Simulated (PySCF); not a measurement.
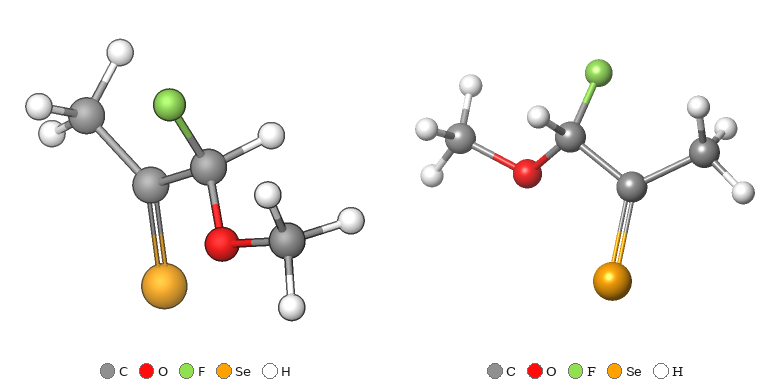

The same structure drawn twice, from different directions.

The computed structure is the end point of a GFN2-xTB optimisation. No frequency run is at hand to confirm it as a minimum.

> Count the atoms of each element.

C₄H₇FOSe, 14 atoms: 4 carbon, 7 hydrogen, 1 fluorine, 1 oxygen and 1 selenium.

> Does it have rings?

It has no ring.

> Count the bonded pairs by element.

7 C–H, 2 C–O, 2 C–C, 1 C–F, 1 C–Se.

> Write the SMILES.

CO[C@H](F)C(C)=[Se]

The parts below concern this one geometry. Atoms keep their numbers from picture to picture.

## Shape

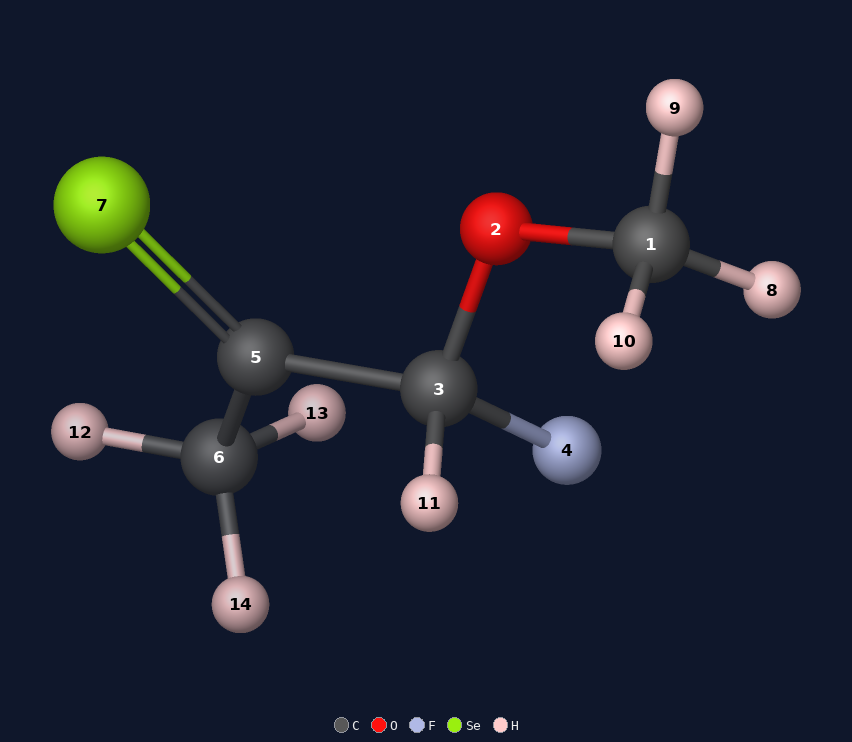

The atoms are numbered. No frequency run is at hand to confirm it as a minimum.

Give these bond angles: O2–C1–H8, O2–C1–H9, O2–C1–H10, O2–C3–F4, O2–C3–C5, O2–C3–H11, C3–C5–C6, F4–C3–H11, C5–C3–H11, C5–C6–H12, C5–C6–H14, C6–C5–Se7.

```tsv
angle	degrees
O2–C1–H8	110.9
O2–C1–H9	105.9
O2–C1–H10	110.7
O2–C3–F4	110.4
O2–C3–C5	109.0
O2–C3–H11	112.4
C3–C5–C6	117.1
F4–C3–H11	104.0
C5–C3–H11	110.5
C5–C6–H12	110.7
C5–C6–H14	110.4
C6–C5–Se7	125.0
```

## Quadrupole coupling

No frequency run is at hand to confirm it as a minimum. Electric field gradients from the ground-state density, PBE0/pcSseg-1 (PySCF 2.14.0), non-relativistic apart from any core potentials.

Give the largest field-gradient component, the quadrupole coupling constant and the asymmetry for 17O at O2 (Q = −25.6 mb), 2H at H8 (Q = 2.86 mb), 2H at H9 (Q = 2.86 mb), 2H at H10 (Q = 2.86 mb), 2H at H11 (Q = 2.86 mb).

| atom | V_zz (a.u.) | e²qQ/h (MHz) | η |
| --- | --- | --- | --- |
| O2 | 1.976 | −11.89 | 0.86 |
| H8 | 0.292 | 0.196 | 0.07 |
| H9 | 0.307 | 0.207 | 0.07 |
| H10 | 0.291 | 0.196 | 0.09 |
| H11 | 0.255 | 0.172 | 0.03 |

## NMR shielding

The questions are on isotropic NMR shieldings of the H atoms. No frequency run is at hand to confirm it as a minimum. Method: GIAO PBE0/pcSseg-1 NMR shielding, non-relativistic, gas phase (PySCF 2.14.0).

> Which H atom is the most shielded (lowest chemical shift)?

H14 (28.36 ppm).

> Which H atom is the least shielded (highest chemical shift)?

H11 (25.85 ppm).

> How wide is the range of H shifts?

2.51 ppm.

List the isotropic NMR shieldings of the H atoms.

```json
{"atom": "H8", "σ (ppm)": "27.69"}
{"atom": "H9", "σ (ppm)": "27.76"}
{"atom": "H10", "σ (ppm)": "28.21"}
{"atom": "H11", "σ (ppm)": "25.85"}
{"atom": "H12", "σ (ppm)": "27.90"}
{"atom": "H13", "σ (ppm)": "28.07"}
{"atom": "H14", "σ (ppm)": "28.36"}
```

## Dipole moment

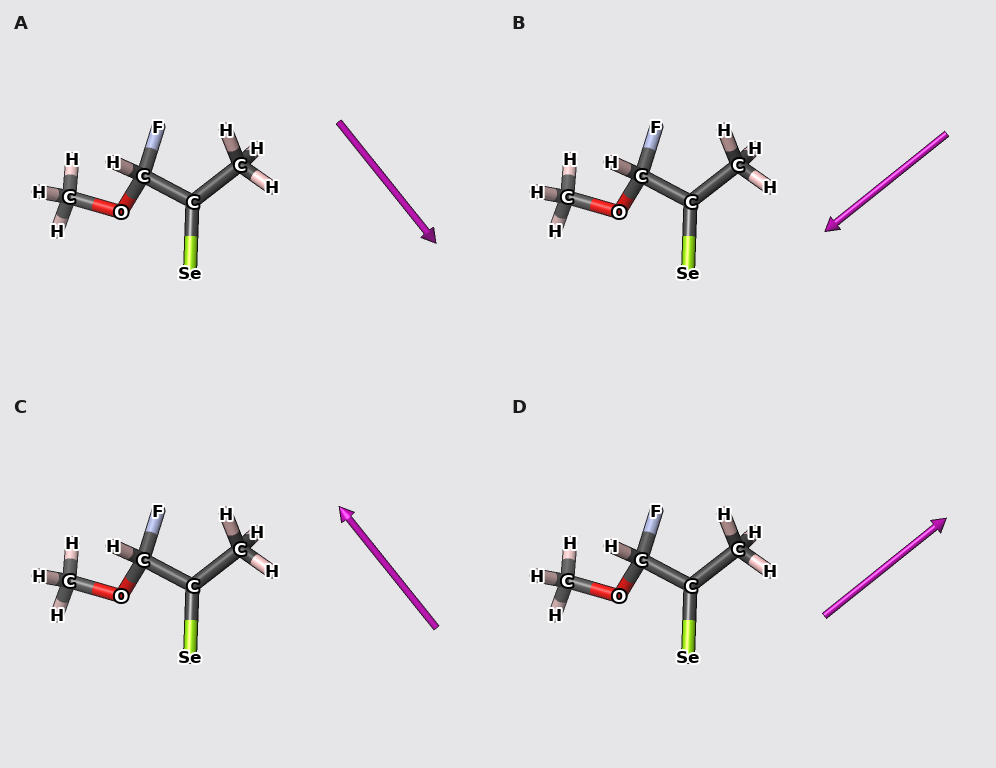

The same molecule four times, each with an arrow. No frequency run is at hand to confirm it as a minimum. Properties computed with PBE0/pcSseg-1, gas phase (PySCF 2.14.0).

> Which arrow points along the dipole moment, from the negative to the positive end?

C. The dipole moment is 1.98 D.

## Bond orders

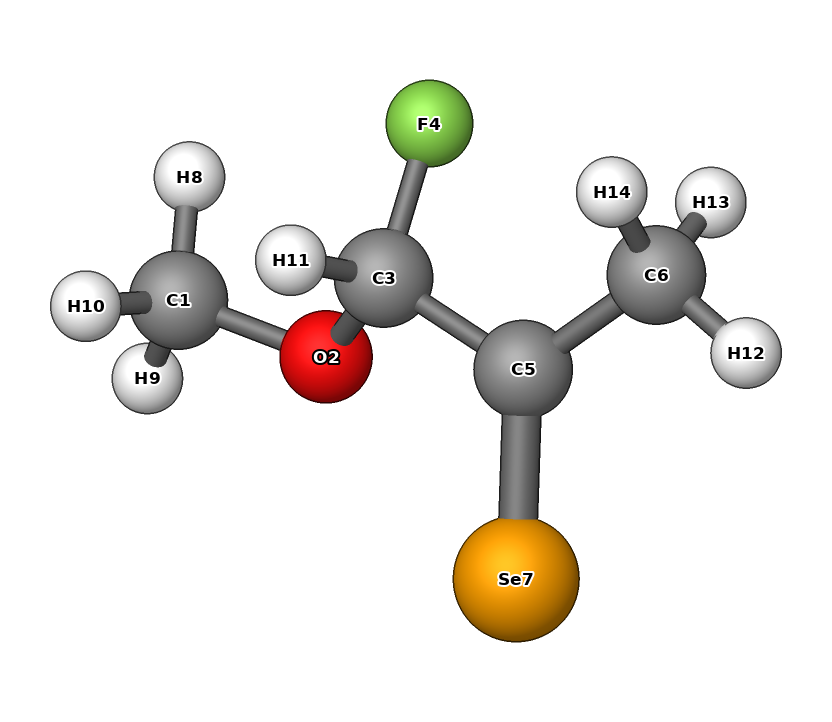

The thickness of each stick grows with its Mayer bond order. No frequency run is at hand to confirm it as a minimum. Level of theory: PBE0/pcSseg-1 (PySCF 2.14.0).

> Which bond has the highest Mayer bond order?

C5–Se7, 1.90, at a length of 1.755 Å.

List the Mayer bond orders of C1–O2, C1–H8, C1–H9, C1–H10, O2–C3, C3–F4, C3–C5, C3–H11, C5–C6, C5–Se7, C6–H12, C6–H13, C6–H14.

```tsv
bond	Mayer order	length (Å)
C1–O2	0.89	1.415
C1–H8	0.96	1.094
C1–H9	0.97	1.087
C1–H10	0.96	1.096
O2–C3	1.06	1.363
C3–F4	0.89	1.392
C3–C5	0.89	1.504
C3–H11	0.92	1.111
C5–C6	1.05	1.481
C5–Se7	1.90	1.755
C6–H12	0.95	1.086
C6–H13	0.93	1.092
C6–H14	0.93	1.091
```

The geometry is semi-empirical. Around Se such bond lengths and angles can be off by a tenth of an ångström or more and by several degrees, and values that hang on the shape move with them.

Time and hardware: the PBE0/pcSseg-1 NMR shielding run behind this (14 atoms in its input) needed 25 s on one thread (processor not recorded).
